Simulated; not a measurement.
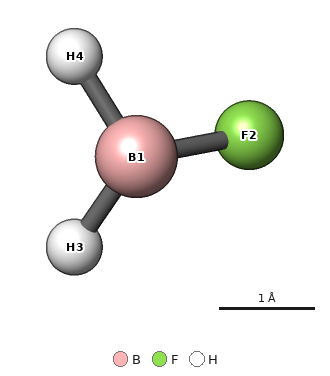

**Figure 1.** The input geometry (ball-and-stick view, seen at a tilt; atoms are numbered from 1 in the order of the input). Bond lengths as drawn: B–F 1.50 Å and B–H 1.24 Å.

**BH$_{2}$F (charge −1): single-point calculation**

System: BH$_{2}$F, charge −1, multiplicity 4, SMILES [BH2-]F.
Method: r2SCAN/STO-3G, UKS.

The geometry is that of the parent species in another charge or spin state. The geometry comes from this level: GFN2-xTB.

## Input
```yaml
basis:
  gaussian:
    orbitals: STO-3G
crystal:
  periodic: [false, false, false]
  atoms:
    - {symbol: B, position_ang: [-0.086340, 0.304430, 0.102380]}
    - {symbol: F, position_ang: [1.031910, -0.468820, 0.732960]}
    - {symbol: H, position_ang: [-1.140340, -0.333670, 0.256190]}
    - {symbol: H, position_ang: [0.194760, 0.498060, -1.091520]}
total_charge: -1
magnetization:
  spin_polarized: true
  initial_magnetization: 3
hamiltonian:
  xc: {name: r2SCAN}
accuracy: high
```

Launch command:
```bash
dft run job.yaml --threads 1 --pin off --max-ram 2610MiB --events-out events.jsonl --progress --plain --runs-dir runs
```

## The program's output
```
Functional definition: r2SCAN
  name "r2SCAN"
  parameter k0 = 0.174
  parameter k1 = 0.065
  parameter a1 = 4.9479
  exchange = r2scan_x(k0 = k0, k1 = k1, a1 = a1)
  correlation = r2scan_c
188 factors; integrals over basis functions are off by at most 3.7e-8 eV
mean field evaluation 1: about -3315.8467 eV, gradient 6.9e1 eV
mean field evaluation 2: about -3343.7163 eV, gradient 2.6e1 eV
mean field evaluation 4: about -3356.3334 eV, gradient 1.7e1 eV
mean field evaluation 8: about -3359.2551 eV, gradient 1.3e-1 eV
mean field evaluation 16: about -3359.2096 eV, gradient 4.5e-5 eV
mean field -3359.20955409 eV, -123.4486741587 hartree, gradient 7.6e-8 eV, S^2 3.751423; 2 other end points of the search recorded, 0 dependent functions left out
reference -3359.20955472 eV, -123.4486741819 hartree; 10, 7 occupied and 2, 5 virtual orbitals, 188 factors
Total energy: -3359.20955472 eV, -123.4486741819 hartree
```

## Key numbers

- outcome: converged
- total energy: −123.448674 hartree
- basis functions: 12
- ⟨S²⟩: 3.751
- SCF solution under orbital rotations: stable
- hardware: 1 thread of AMD EPYC (Zen 3), 64 GiB of memory available, shared host
- wall time: 2 s
- peak memory: 0.18 GiB
